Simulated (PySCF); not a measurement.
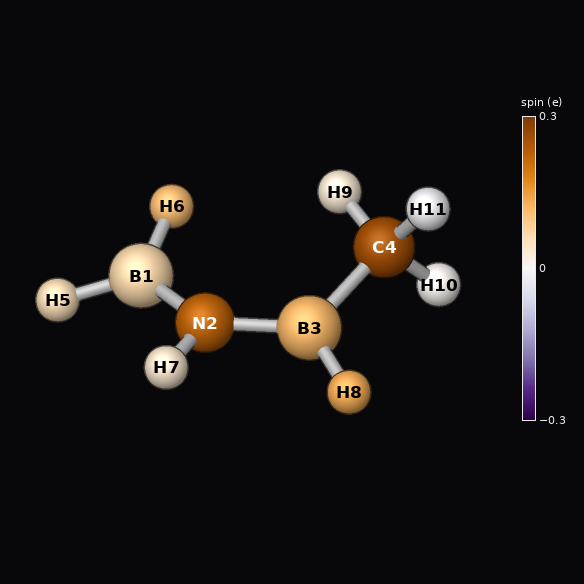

Atoms are coloured by their Mulliken spin populations. The species has charge +1 and is a spin doublet. The computed structure is the end point of a GFN2-xTB optimisation. No frequency run is at hand to confirm it as a minimum. Level of theory: UKS B3LYP, pcH-1 on B C H N, non-relativistic (PySCF 2.14.0).

List the Mulliken spin populations.

```
atom  value (e)
  B1       0.06
  N2       0.22
  B3       0.11
  C4       0.25
  H5       0.05
  H6       0.11
  H7       0.04
  H8       0.13
  H9       0.03
 H10       0.01
 H11      −0.01
```

Mulliken values depend strongly on the basis set. The geometry is semi-empirical. Around B such bond lengths and angles can be off by a tenth of an ångström or more and by several degrees, and values that hang on the shape move with them.

Run time: the PySCF run behind this (11 atoms in its input) took 17 s of wall time on one thread of Arm Neoverse V2, with a peak memory of 0.6 GiB. The host was shared, so the time is rough.
